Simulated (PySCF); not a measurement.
Input

```
{"job": {"kind": "uv", "xc": "wB97X-D", "basis": "def2-SVPD", "nstates": 8, "ntriplets": 3}, "charge": 0, "multiplicity": 1}
N     -1.812320    -0.761479     2.164521
C     -1.505746    -0.517528     1.091249
C     -1.092768    -0.202959    -0.259813
C     -0.819209     1.291990    -0.318832
N      0.291589     1.805012    -0.012558
C      1.353842     0.997711     0.343284
C      1.369482    -0.302891     0.035327
Br     2.911502    -1.368979     0.309598
C      0.196129    -0.964162    -0.622631
H     -1.908384    -0.475348    -0.936692
H     -1.622416     1.952700    -0.612762
H      2.179165     1.509602     0.812123
H      0.117344    -2.006377    -0.305005
H      0.341113    -0.957767    -1.709976
```

Launched as:

```sh
OMP_NUM_THREADS=1 python probes_run.py task.json out
```

Geometry: GFN2-xTB.

The calculation used PySCF 2.14.0, wB97X-D/def2-SVPD, SCF density, gas phase.

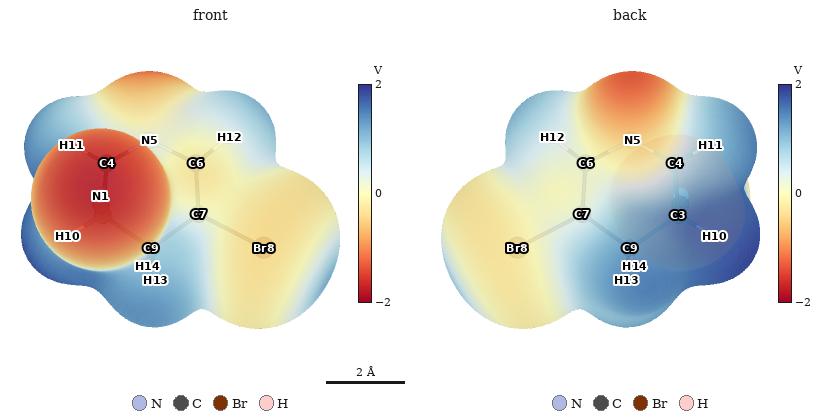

C6H5BrN2. The electrostatic potential painted on the density surface at 0.002 e/bohr³, seen from the front and from behind; red is negative and blue positive.

### Describe the electrostatic potential map.

The most negative region (about −1.7 V) lies over N1, the most positive (about +1.9 V) over H10. Br8 shows a σ-hole: about +1.1 V at the tip opposite its bond, against about −0.2 V on its flanks. N1 is a likely acceptor of a hydrogen bond.

Cost: the TDDFT wB97X-D/def2-SVPD run behind this (14 atoms in its input) took 65 s of wall time on one thread of Intel Xeon 6975P-C, with a peak memory of 1.1 GiB. The host was shared, so the time is rough.
